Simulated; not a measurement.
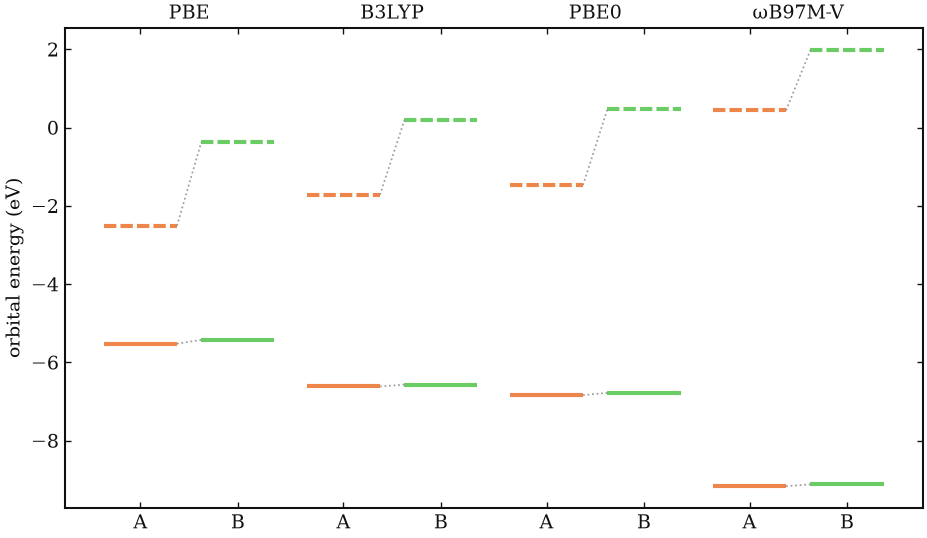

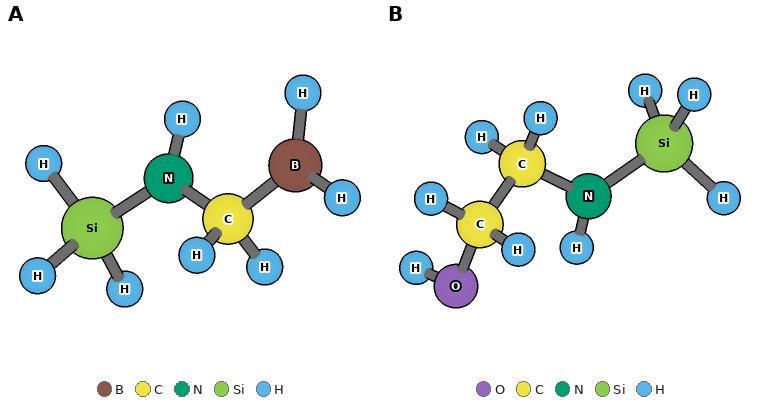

One change: A, CH₈BNSi (SMILES BCN[SiH3]), becomes B, C₂H₉NOSi (SMILES OCCN[SiH3]). BH₂ on C is replaced by CH₃O (bound through C). HOMO (solid) and LUMO (dashed) computed in def2-TZVPP at PBE0-D4/def2-TZVP geometries, both minima by their frequencies, gas phase. Empty levels above zero depend strongly on the basis.

### What does the change do to HOMO and LUMO?

PBE: the HOMO rises by 0.10 eV, the LUMO rises by 2.14 eV, and the separation goes from 3.01 to 5.06 eV. B3LYP: the HOMO rises by 0.05 eV, the LUMO rises by 1.91 eV, and the separation goes from 4.90 to 6.76 eV. PBE0: the HOMO rises by 0.06 eV, the LUMO rises by 1.94 eV, and the separation goes from 5.37 to 7.25 eV. ωB97M-V: the HOMO rises by 0.05 eV, the LUMO rises by 1.54 eV, and the separation goes from 9.60 to 11.10 eV.

### Do the functionals agree on the effect?

They agree on the direction for both levels; the HOMO shift lies between 0.05 and 0.10 eV and the LUMO shift between 1.54 and 2.14 eV, while the separations themselves differ by up to 6.6 eV between functionals.

Caveats: one conformer of each flexible molecule.
